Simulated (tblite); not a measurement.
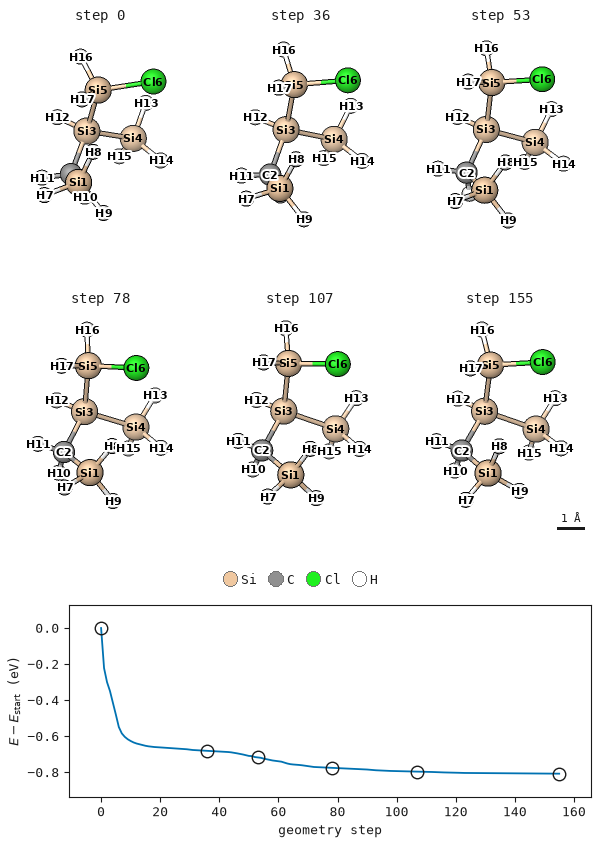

Frames of a relaxation of CH11ClSi4, marked on the history of the run. A ball-and-stick model, seen from a free direction.

Method: tblite 0.8.0, GFN2-xTB geometry optimisation, gas phase. 

**Describe the path.**

The largest moves after the best rigid fit, 1.17 Å, are those of H9 and H10. By element the largest moves are H 1.17 Å, Si 0.52 Å, Cl 0.51 Å, C 0.45 Å. Among the contacts that change: Si3–Si5 2.213 → 2.325 Å, Si3–Si4 2.234 → 2.327 Å, C2–Si3 1.840 → 1.917 Å, Si1–C2 1.834 → 1.901 Å. Among the angles between lasting bonds that change: Si3–Si5–H16 106.9° → 115.0°, C2–Si3–Si5 115.2° → 108.2°, Si3–Si4–H15 106.4° → 113.2°. Among other motions, groups turn about C2–Si3 by about 50°, Si1–C2 by about 50°. Over 155 geometry steps the energy falls by 0.807 eV. The run took 2.7 s on 1 thread of Arm Neoverse N1, with other jobs on the host. From step 0 to 36: H17 moves most (0.46 Å), energy −0.681 eV. From step 36 to 53: Cl and H atoms move most (0.48 Å), energy −0.036 eV. From step 53 to 78: H atoms move most (0.46 Å), energy −0.058 eV. From step 78 to 107: H7 moves most (0.43 Å), energy −0.021 eV. From step 107 to 155: H8 moves most (0.48 Å), energy −0.011 eV.
